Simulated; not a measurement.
**BClFH₄NSi: two torsions**

How does the energy of BClFH4NSi, SMILES N[SiH](Cl)BF change over two coordinates at once? A grid of runs gives the map.

Method: RKS PBE0-D4/def2-SVP; program: unnamed code.

**1. The starting structure**

SMILES `N[SiH](Cl)BF`, 9 atoms, charge 0, spin multiplicity 1.

Atoms are counted from 1 here; the program's logs count them from 0.

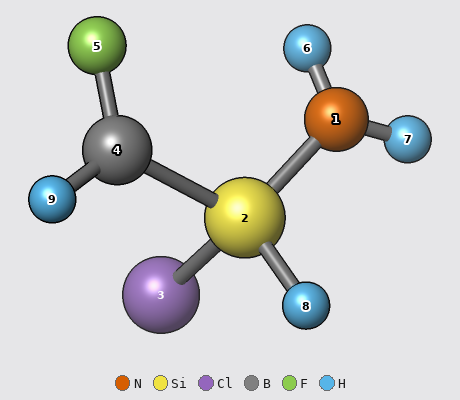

The starting geometry (nitrogen orange, silicon yellow, chlorine purple, boron grey, fluorine green, hydrogen blue); atoms are numbered from 1 in the order of the file.

Geometry (Å):

```mol
BClFH4NSi
  3D, bonds by distance, orders not assigned

  9  8  0  0  0  0  0  0  0  0999 V2000
    0.9512    0.9968    0.7860 N   0  0
    0.4349   -0.4933    0.0725 Si  0  0
    1.1828   -0.8997   -1.8803 Cl  0  0
   -1.5472   -0.4182   -0.3586 B   0  0
   -2.1256    0.7788   -0.4891 F   0  0
    0.5848    1.8717    0.4008 H   0  0
    1.9136    1.1209    1.1117 H   0  0
    0.9424   -1.6112    0.9341 H   0  0
   -2.2485   -1.3924   -0.5942 H   0  0
  1  2  8  0
  1  6  8  0
  1  7  8  0
  2  3  8  0
  2  4  8  0
  2  8  8  0
  4  5  8  0
  4  9  8  0
M  END
```

This geometry comes from a loose relaxation at PBE in a small basis, which is not shown.

**2. The minimum at this level**

Input file input.yaml:

```yaml
crystal:
  periodic: [false, false, false]
  atoms:
    - { symbol: "N", position_ang: [0.951153, 0.99681, 0.78595] }
    - { symbol: Si, position_ang: [0.434945, -0.493287, 0.072504] }
    - { symbol: Cl, position_ang: [1.182769, -0.899665, -1.880254] }
    - { symbol: B, position_ang: [-1.54715, -0.418171, -0.358561] }
    - { symbol: F, position_ang: [-2.125602, 0.778785, -0.489123] }
    - { symbol: H, position_ang: [0.584809, 1.871748, 0.400801] }
    - { symbol: H, position_ang: [1.913628, 1.120862, 1.111695] }
    - { symbol: H, position_ang: [0.942433, -1.611223, 0.93414] }
    - { symbol: H, position_ang: [-2.248485, -1.392359, -0.594153] }
basis:
  gaussian: { orbitals: def2-SVP }
hamiltonian:
  xc: pbe0
  dispersion: d4
output:
  forces: true
relax:
  f_tol: 0.003
  max_steps: 120
```

On the command line:

```sh
> dft run input.yaml --threads 1 --pin off --max-ram 2560MiB --backend cpu --events-out ev --progress --plain --runs-dir out
```

The program printed:

```text
Warning: RAYON_NUM_THREADS=1 ignored (pool sized by the plan → 1); use --threads N
The last accepted step is kept in <dir> (removed where the run ends without a failure and the disk answers)
Engine: dft, x86_64-unknown-linux-gnu
Functional definition: PBE0
  parameter a = 0.25
  parameter kappa = 0.804
  parameter beta = 0.06672455060314922
  exchange = (1 - a)*pbe_x(kappa = kappa, mu = beta*pi^2/3) + a*exact_x
  correlation = pbe_c(beta = beta)
1029 factors; integrals over basis functions are off by at most 4.7e-4 eV
mean field evaluation 1: about -25323.6287 eV, gradient 5.1e1 eV
mean field evaluation 2: about -25315.0468 eV, gradient 7.8e1 eV
mean field evaluation 4: about -25328.6450 eV, gradient 1.9e0 eV
mean field evaluation 8: about -25328.6786 eV, gradient 1.3e-1 eV
mean field evaluation 16: about -25328.6787 eV, gradient 2.9e-5 eV
mean field -25328.67868554 eV, -930.8117732987 hartree, gradient 2.9e-5 eV, S^2 0.000000; 0 other end points of the search recorded, 0 dependent functions left out
the calculation of the forces begins
reference -25328.67871163 eV, -930.8117742575 hartree; 28, 28 occupied and 70, 70 virtual orbitals, 1029 factors
relax step   1: F+E_penalty+E_count = -25328.85229525 eV  Δ(F+E_penalty+E_count) = +0.000e0 eV  max|allowed force component| = 4.540e-1 eV/Å  Δτ_max = 0.0000 Å  (27 SCF iters, accepted)
these checks for a lower state are left out or cut short: starts, cluster_reference, orbital_swaps, neighbouring_geometries, increment
1029 factors; integrals over basis functions are off by at most 4.5e-4 eV
mean field -25328.69296486 eV, -930.8122980538 hartree, gradient 2.6e-5 eV, S^2 0.000000; 0 other end points of the search recorded, 0 dependent functions left out
the calculation of the forces begins
reference -25328.69299087 eV, -930.8122990098 hartree; 28, 28 occupied and 70, 70 virtual orbitals, 1029 factors
relax step   2: F+E_penalty+E_count = -25328.86713183 eV  Δ(F+E_penalty+E_count) = -1.484e-2 eV  max|allowed force component| = 1.866e-1 eV/Å  Δτ_max = 0.0228 Å  (30 SCF iters, accepted)
these checks for a lower state are left out or cut short: starts, cluster_reference, orbital_swaps, neighbouring_geometries, increment
1029 factors; integrals over basis functions are off by at most 4.4e-4 eV
mean field -25328.69106896 eV, -930.8122283808 hartree, gradient 2.6e-5 eV, S^2 0.000000; 0 other end points of the search recorded, 0 dependent functions left out
the calculation of the forces begins
reference -25328.69109493 eV, -930.8122293353 hartree; 28, 28 occupied and 70, 70 virtual orbitals, 1029 factors
relax step   3: F+E_penalty+E_count = -25328.86546959 eV  Δ(F+E_penalty+E_count) = +1.662e-3 eV  max|allowed force component| = 2.678e-1 eV/Å  Δτ_max = 0.0269 Å  (29 SCF iters, rejected (line search))
these checks for a lower state are left out or cut short: starts, cluster_reference, orbital_swaps, neighbouring_geometries, increment
1029 factors; integrals over basis functions are off by at most 4.4e-4 eV
mean field evaluation 32: about -25328.6681 eV, gradient 7.7e-1 eV
mean field -25328.69533397 eV, -930.8123851169 hartree, gradient 2.6e-5 eV, S^2 0.000000; 0 other end points of the search recorded, 0 dependent functions left out
the calculation of the forces begins
reference -25328.69535995 eV, -930.8123860719 hartree; 28, 28 occupied and 70, 70 virtual orbitals, 1029 factors
relax step   4: F+E_penalty+E_count = -25328.86961706 eV  Δ(F+E_penalty+E_count) = -2.485e-3 eV  max|allowed force component| = 4.710e-2 eV/Å  Δτ_max = 0.0131 Å  (31 SCF iters, accepted)
these checks for a lower state are left out or cut short: starts, cluster_reference, orbital_swaps, neighbouring_geometries, increment
1029 factors; integrals over basis functions are off by at most 4.4e-4 eV
mean field -25328.69577518 eV, -930.8124013312 hartree, gradient 2.2e-5 eV, S^2 0.000000; 0 other end points of the search recorded, 0 dependent functions left out
the calculation of the forces begins
reference -25328.69580117 eV, -930.8124022864 hartree; 28, 28 occupied and 70, 70 virtual orbitals, 1029 factors
relax step   5: F+E_penalty+E_count = -25328.86994539 eV  Δ(F+E_penalty+E_count) = -3.283e-4 eV  max|allowed force component| = 2.593e-2 eV/Å  Δτ_max = 0.0130 Å  (25 SCF iters, accepted)
these checks for a lower state are left out or cut short: starts, cluster_reference, orbital_swaps, neighbouring_geometries, increment
1029 factors; integrals over basis functions are off by at most 4.4e-4 eV
mean field -25328.69606391 eV, -930.8124119418 hartree, gradient 2.6e-5 eV, S^2 0.000000; 0 other end points of the search recorded, 0 dependent functions left out
the calculation of the forces begins
reference -25328.69608991 eV, -930.8124128973 hartree; 28, 28 occupied and 70, 70 virtual orbitals, 1029 factors
relax step   6: F+E_penalty+E_count = -25328.87011741 eV  Δ(F+E_penalty+E_count) = -1.720e-4 eV  max|allowed force component| = 1.830e-2 eV/Å  Δτ_max = 0.0118 Å  (30 SCF iters, accepted)
these checks for a lower state are left out or cut short: starts, cluster_reference, orbital_swaps, neighbouring_geometries, increment
1029 factors; integrals over basis functions are off by at most 4.4e-4 eV
mean field -25328.69617113 eV, -930.8124158821 hartree, gradient 1.7e-5 eV, S^2 0.000000; 0 other end points of the search recorded, 0 dependent functions left out
the calculation of the forces begins
reference -25328.69619713 eV, -930.8124168376 hartree; 28, 28 occupied and 70, 70 virtual orbitals, 1029 factors
relax step   7: F+E_penalty+E_count = -25328.87016894 eV  Δ(F+E_penalty+E_count) = -5.153e-5 eV  max|allowed force component| = 1.434e-2 eV/Å  Δτ_max = 0.0043 Å  (23 SCF iters, accepted)
these checks for a lower state are left out or cut short: starts, cluster_reference, orbital_swaps, neighbouring_geometries, increment
1029 factors; integrals over basis functions are off by at most 4.4e-4 eV
mean field -25328.69617361 eV, -930.8124159734 hartree, gradient 2.6e-5 eV, S^2 0.000000; 0 other end points of the search recorded, 0 dependent functions left out
the calculation of the forces begins
reference -25328.69619962 eV, -930.8124169290 hartree; 28, 28 occupied and 70, 70 virtual orbitals, 1029 factors
relax step   8: F+E_penalty+E_count = -25328.87018768 eV  Δ(F+E_penalty+E_count) = -1.874e-5 eV  max|allowed force component| = 4.731e-3 eV/Å  Δτ_max = 0.0020 Å  (23 SCF iters, accepted)
these checks for a lower state are left out or cut short: starts, cluster_reference, orbital_swaps, neighbouring_geometries, increment
1029 factors; integrals over basis functions are off by at most 4.4e-4 eV
mean field evaluation 64: about -25328.6703 eV, gradient 2.8e-1 eV
mean field -25328.69618590 eV, -930.8124164248 hartree, gradient 2.0e-5 eV, S^2 0.000000; 0 other end points of the search recorded, 0 dependent functions left out
the calculation of the forces begins
reference -25328.69621190 eV, -930.8124173803 hartree; 28, 28 occupied and 70, 70 virtual orbitals, 1029 factors
relax step   9: F+E_penalty+E_count = -25328.87018896 eV  Δ(F+E_penalty+E_count) = -1.286e-6 eV  max|allowed force component| = 1.082e-2 eV/Å  Δτ_max = 0.0035 Å  (23 SCF iters, accepted)
these checks for a lower state are left out or cut short: starts, cluster_reference, orbital_swaps, neighbouring_geometries, increment
1029 factors; integrals over basis functions are off by at most 4.3e-4 eV
mean field -25328.69617600 eV, -930.8124160611 hartree, gradient 5.1e-6 eV, S^2 0.000000; 0 other end points of the search recorded, 0 dependent functions left out
the calculation of the forces begins
reference -25328.69620200 eV, -930.8124170166 hartree; 28, 28 occupied and 70, 70 virtual orbitals, 1029 factors
relax step  10: F+E_penalty+E_count = -25328.87019787 eV  Δ(F+E_penalty+E_count) = -8.905e-6 eV  max|allowed force component| = 6.960e-3 eV/Å  Δτ_max = 0.0016 Å  (23 SCF iters, accepted)
these checks for a lower state are left out or cut short: starts, cluster_reference, orbital_swaps, neighbouring_geometries, increment
1029 factors; integrals over basis functions are off by at most 4.3e-4 eV
mean field -25328.69616826 eV, -930.8124157765 hartree, gradient 5.6e-6 eV, S^2 0.000000; 0 other end points of the search recorded, 0 dependent functions left out
the calculation of the forces begins
reference -25328.69619425 eV, -930.8124167319 hartree; 28, 28 occupied and 70, 70 virtual orbitals, 1029 factors
relax step  11: F+E_penalty+E_count = -25328.87019831 eV  Δ(F+E_penalty+E_count) = -4.476e-7 eV  max|allowed force component| = 4.057e-3 eV/Å  Δτ_max = 0.0019 Å  (23 SCF iters, accepted)
these checks for a lower state are left out or cut short: starts, cluster_reference, orbital_swaps, neighbouring_geometries, increment
1029 factors; integrals over basis functions are off by at most 4.3e-4 eV
mean field -25328.69617077 eV, -930.8124158690 hartree, gradient 4.7e-5 eV, S^2 0.000000; 0 other end points of the search recorded, 0 dependent functions left out
the calculation of the forces begins
reference -25328.69619677 eV, -930.8124168245 hartree; 28, 28 occupied and 70, 70 virtual orbitals, 1029 factors
relax step  12: F+E_penalty+E_count = -25328.87020026 eV  Δ(F+E_penalty+E_count) = -1.948e-6 eV  max|allowed force component| = 2.610e-3 eV/Å  Δτ_max = 0.0015 Å  (21 SCF iters, accepted)
1029 factors; integrals over basis functions are off by at most 4.3e-4 eV
mean field evaluation 96: about -25328.6962 eV, gradient 4.8e-2 eV
mean field -25328.69617077 eV, -930.8124158690 hartree, gradient 4.7e-5 eV, S^2 0.000000; 1 other end points of the search recorded, 0 dependent functions left out
the calculation of the forces begins
reference -25328.69619677 eV, -930.8124168245 hartree; 28, 28 occupied and 70, 70 virtual orbitals, 1029 factors
Total energy: -25328.87022626 eV, -930.8188122902 hartree
Atom 0 at     0.952061     0.992424     0.753879 Å, force     0.001522    -0.002610    -0.000031 eV/Å
Atom 1 at     0.436586    -0.486555     0.054775 Å, force    -0.002376     0.002394     0.001123 eV/Å
Atom 2 at     1.224321    -0.900548    -1.857577 Å, force     0.001018    -0.000500    -0.001341 eV/Å
Atom 3 at    -1.545672    -0.414002    -0.356537 Å, force    -0.000250    -0.000420     0.002363 eV/Å
Atom 4 at    -2.132761     0.769716    -0.442284 Å, force     0.000526    -0.000330    -0.000697 eV/Å
Atom 5 at     0.585487     1.866883     0.393142 Å, force    -0.000296    -0.000337     0.000070 eV/Å
Atom 6 at     1.895032     1.108434     1.108489 Å, force    -0.000671     0.000170    -0.000302 eV/Å
Atom 7 at     0.908795    -1.599624     0.923388 Å, force     0.000282     0.001396    -0.000172 eV/Å
Atom 8 at    -2.235348    -1.383228    -0.594276 Å, force     0.000246     0.000236    -0.001015 eV/Å
Dipole moment:     0.063512     0.239471     0.327596 e Å
```

Run time: 34 s. Hardware: 1 thread of INTEL XEON PLATINUM 8581C at 2.30GHz (Emerald Rapids), shared host; peak memory 0.23 GiB.

Relaxation path: (the energy doesn't fall at every step)

| step | energy from step 1 (eV) | largest force component (eV/Å) |
| --- | --- | --- |
| 1 | 0.0000 | 0.4540 |
| 2 | -0.0148 | 0.1866 |
| 3 | -0.0132 | 0.2678 |
| 4 | -0.0173 | 0.0471 |
| 5 | -0.0176 | 0.0259 |
| 6 | -0.0178 | 0.0183 |
| 7 | -0.0179 | 0.0143 |
| 8 | -0.0179 | 0.0047 |
| 9 | -0.0179 | 0.0108 |
| 10 | -0.0179 | 0.0070 |
| 11 | -0.0179 | 0.0041 |
| 12 | -0.0179 | 0.0026 |

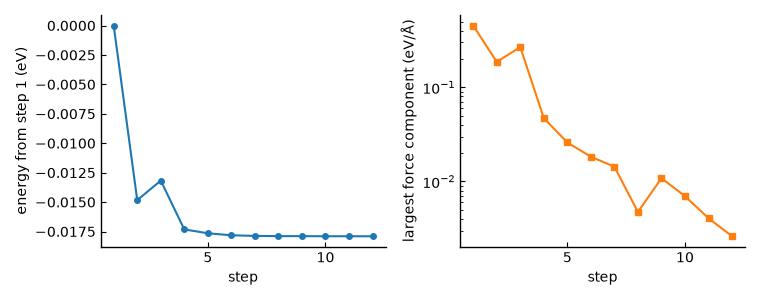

Energy and largest force along the relaxation.

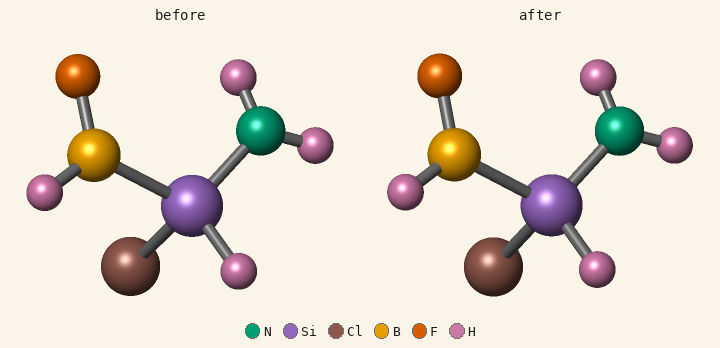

Before and after, at one scale.

Close pairs (by a distance rule), those that changed most:

| bond | before (Å) | after (Å) | change (Å) |
| --- | --- | --- | --- |
| Si2–Cl3 | 2.130 | 2.109 | -0.021 |
| N1–Si2 | 1.731 | 1.715 | -0.016 |
| B4–F5 | 1.336 | 1.324 | -0.012 |
| Si2–H8 | 1.500 | 1.489 | -0.011 |
| B4–H9 | 1.223 | 1.213 | -0.010 |
| N1–H7 | 1.024 | 1.014 | -0.010 |
| N1–H6 | 1.024 | 1.014 | -0.009 |
| Si2–B4 | 2.030 | 2.026 | -0.004 |

**3. Plan of the scan**

- dihedral N1–Si2–B4–F5: 12 values from −180 to 150 °, periodic
- dihedral H6–N1–Si2–B4: 12 values from −180 to 150 °, periodic

Nothing else is relaxed (all other coordinates rigid). Energies count from the relaxed molecule at the same level. Points are written as (first, second).

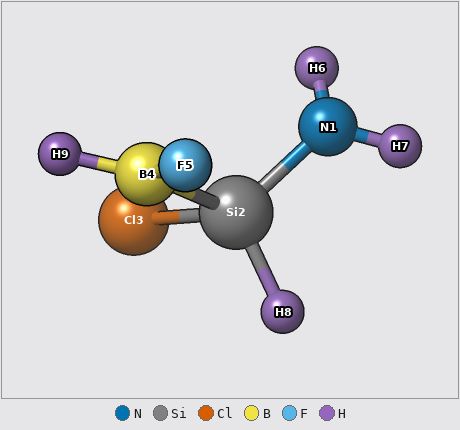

The geometry at (−60°, −90°).

Below, 3 of the grid's runs; all are launched alike.

**4. Grid point (−60°, −90°)**

Input file input.yaml:

```yaml
crystal:
  periodic: [false, false, false]
  atoms:
    - { symbol: "N", position_ang: [0.952061, 0.992424, 0.753879] }
    - { symbol: Si, position_ang: [0.436586, -0.486555, 0.054775] }
    - { symbol: Cl, position_ang: [-0.285661, -0.343891, -1.921841] }
    - { symbol: B, position_ang: [-1.20839, -1.178977, 1.013105] }
    - { symbol: F, position_ang: [-1.124206, -1.442531, 2.307966] }
    - { symbol: H, position_ang: [0.585487, 1.866883, 0.393142] }
    - { symbol: H, position_ang: [1.895032, 1.108434, 1.108489] }
    - { symbol: H, position_ang: [1.611293, -1.397976, -0.021182] }
    - { symbol: H, position_ang: [-2.29842, -1.315598, 0.498573] }
basis:
  gaussian: { orbitals: def2-SVP }
hamiltonian:
  xc: pbe0
  dispersion: d4
output:
  forces: true
```

On the command line:

```sh
> dft run input.yaml --threads 1 --pin off --max-ram 2560MiB --backend cpu --events-out ev --progress --plain --runs-dir out
```

The program printed:

```text
Warning: RAYON_NUM_THREADS=1 ignored (pool sized by the plan → 1); use --threads N
[... 7 set-up lines as earlier in the session ...]
946 factors; integrals over basis functions are off by at most 1.1e-3 eV
mean field evaluation 1: about -25323.2659 eV, gradient 5.2e1 eV
mean field evaluation 2: about -25316.5019 eV, gradient 7.4e1 eV
mean field evaluation 4: about -25328.3409 eV, gradient 1.6e0 eV
mean field evaluation 8: about -25328.4639 eV, gradient 1.8e-1 eV
mean field evaluation 16: about -25328.4639 eV, gradient 7.7e-5 eV
mean field -25328.46393771 eV, -930.8038814615 hartree, gradient 7.7e-5 eV, S^2 0.000000; 0 other end points of the search recorded, 0 dependent functions left out
the calculation of the forces begins
reference -25328.46396339 eV, -930.8038824050 hartree; 28, 28 occupied and 70, 70 virtual orbitals, 946 factors
Total energy: -25328.63572833 eV, -930.8101946504 hartree
Atom 0 at     0.952061     0.992424     0.753879 Å, force     0.077841     0.397132    -0.145396 eV/Å
Atom 1 at     0.436586    -0.486555     0.054775 Å, force    -0.239152    -0.377825    -0.408797 eV/Å
Atom 2 at    -0.285661    -0.343891    -1.921841 Å, force     0.235831     0.233045     0.147386 eV/Å
Atom 3 at    -1.208390    -1.178977     1.013105 Å, force    -0.025254    -0.049193     0.236076 eV/Å
Atom 4 at    -1.124206    -1.442531     2.307966 Å, force    -0.033736    -0.057980    -0.018323 eV/Å
Atom 5 at     0.585487     1.866883     0.393142 Å, force    -0.054588     0.034646     0.167815 eV/Å
Atom 6 at     1.895032     1.108434     1.108489 Å, force     0.011924    -0.036257    -0.168081 eV/Å
Atom 7 at     1.611293    -1.397976    -0.021182 Å, force     0.053127    -0.125473     0.190719 eV/Å
Atom 8 at    -2.298420    -1.315598     0.498573 Å, force    -0.025994    -0.018094    -0.001399 eV/Å
Dipole moment:     0.274920     0.264482     0.217499 e Å
```

Run time: 2.2 s. Hardware: 1 thread of INTEL XEON PLATINUM 8581C at 2.30GHz (Emerald Rapids), shared host; peak memory 0.2 GiB.

Energy on the map's scale: 1891 cm⁻¹.

**5. The run at (30°, −30°)**

Input file input.yaml:

```yaml
crystal:
  periodic: [false, false, false]
  atoms:
    - { symbol: "N", position_ang: [0.952061, 0.992424, 0.753879] }
    - { symbol: Si, position_ang: [0.436586, -0.486555, 0.054775] }
    - { symbol: Cl, position_ang: [1.46669, -1.06264, -1.693372] }
    - { symbol: B, position_ang: [-1.451278, -0.304837, -0.657079] }
    - { symbol: F, position_ang: [-1.855509, 0.880287, -1.087534] }
    - { symbol: H, position_ang: [0.585487, 1.866883, 0.393142] }
    - { symbol: H, position_ang: [1.895032, 1.108434, 1.108489] }
    - { symbol: H, position_ang: [0.689241, -1.576671, 1.036715] }
    - { symbol: H, position_ang: [-2.232817, -1.224661, -0.778298] }
basis:
  gaussian: { orbitals: def2-SVP }
hamiltonian:
  xc: pbe0
  dispersion: d4
output:
  forces: true
```

On the command line:

```sh
> dft run input.yaml --threads 1 --pin off --max-ram 2560MiB --backend cpu --events-out ev --progress --plain --runs-dir out
```

The program printed:

```text
Warning: RAYON_NUM_THREADS=1 ignored (pool sized by the plan → 1); use --threads N
[... 7 set-up lines as earlier in the session ...]
946 factors; integrals over basis functions are off by at most 1.2e-3 eV
mean field evaluation 1: about -25323.4901 eV, gradient 5.2e1 eV
mean field evaluation 2: about -25315.4383 eV, gradient 7.7e1 eV
mean field evaluation 4: about -25328.5548 eV, gradient 1.8e0 eV
mean field evaluation 8: about -25328.6792 eV, gradient 1.6e-1 eV
mean field evaluation 16: about -25328.6793 eV, gradient 4.9e-5 eV
mean field -25328.67925633 eV, -930.8117942748 hartree, gradient 4.9e-5 eV, S^2 0.000000; 0 other end points of the search recorded, 0 dependent functions left out
the calculation of the forces begins
reference -25328.67928249 eV, -930.8117952359 hartree; 28, 28 occupied and 70, 70 virtual orbitals, 946 factors
Total energy: -25328.85356245 eV, -930.8181999066 hartree
Atom 0 at     0.952061     0.992424     0.753879 Å, force    -0.031530     0.045962    -0.041273 eV/Å
Atom 1 at     0.436586    -0.486555     0.054775 Å, force     0.011771     0.018441     0.047678 eV/Å
Atom 2 at     1.466690    -1.062640    -1.693372 Å, force    -0.013201     0.000846     0.015477 eV/Å
Atom 3 at    -1.451278    -0.304837    -0.657079 Å, force    -0.020378    -0.034509     0.027160 eV/Å
Atom 4 at    -1.855509     0.880287    -1.087534 Å, force     0.006705     0.013739     0.030381 eV/Å
Atom 5 at     0.585487     1.866883     0.393142 Å, force     0.053954    -0.010123    -0.063958 eV/Å
Atom 6 at     1.895032     1.108434     1.108489 Å, force    -0.017279     0.002671     0.063949 eV/Å
Atom 7 at     0.689241    -1.576671     1.036715 Å, force     0.013246    -0.036141    -0.049902 eV/Å
Atom 8 at    -2.232817    -1.224661    -0.778298 Å, force    -0.003289    -0.000885    -0.029513 eV/Å
Dipole moment:     0.005301     0.269390     0.318748 e Å
```

It took 2.1 s on 1 thread of INTEL XEON PLATINUM 8581C at 2.30GHz (Emerald Rapids), shared host; peak memory 0.2 GiB.

Energy on the map's scale: 134 cm⁻¹.

(Continued in part 2 of 2.)
